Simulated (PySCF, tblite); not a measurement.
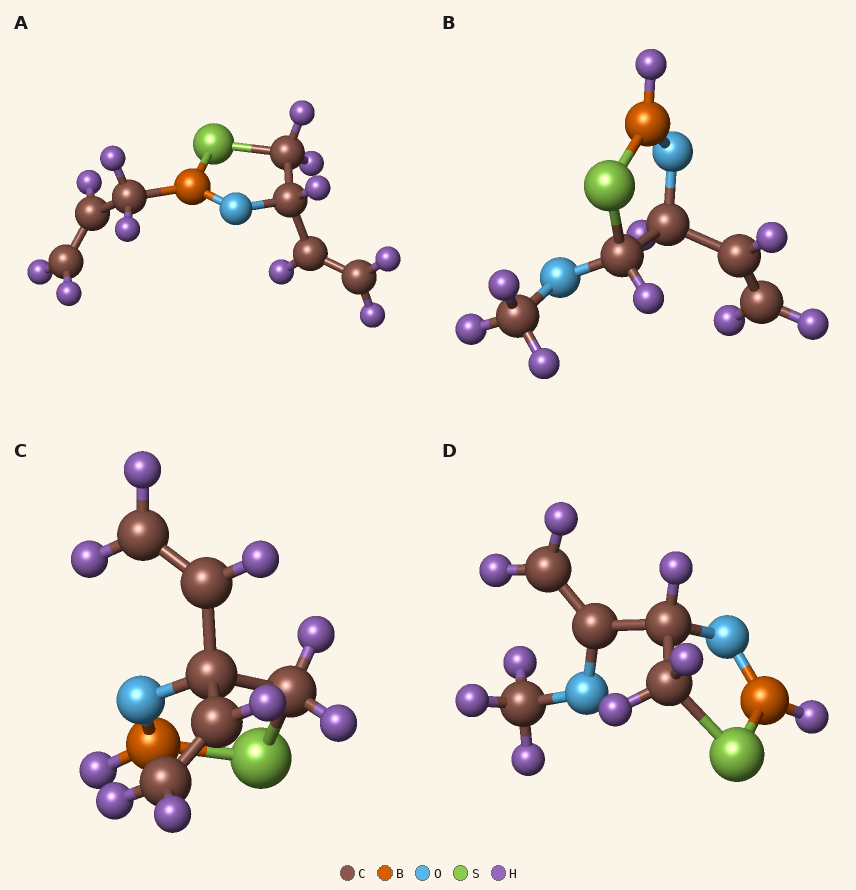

Figure made from data computed with PySCF and tblite.

```xyz
18
charge 0, multiplicity 1
C     0.9313   -0.6141   -2.1222
C     0.3732   -0.1585   -1.0081
O     1.0102    0.2527    0.1184
C     2.4168    0.2546    0.1148
C    -1.1312   -0.0448   -0.8350
C    -1.6267   -0.9671    0.2982
S    -2.1763    0.0992    1.6809
B    -1.9195    1.5612    0.6774
O    -1.4575    1.2994   -0.5426
H     1.9932   -0.7095   -2.2510
H     0.3198   -0.9098   -2.9532
H     2.8138   -0.7582   -0.0069
H     2.7168    0.6494    1.0834
H     2.8084    0.8945   -0.6813
H    -1.6170   -0.2999   -1.7839
H    -0.8341   -1.6153    0.6663
H    -2.4758   -1.5746   -0.0127
H    -2.1543    2.6472    1.0164
```

**Which panel shows the molecule in this file?**

D. The file holds C5H9BO2S, `C=C(OC)[C@H]1CSBO1`.

Wall-clock times: PySCF (18 atoms), 88 s, on one thread of Arm Neoverse N1. The hosts were shared with other jobs.
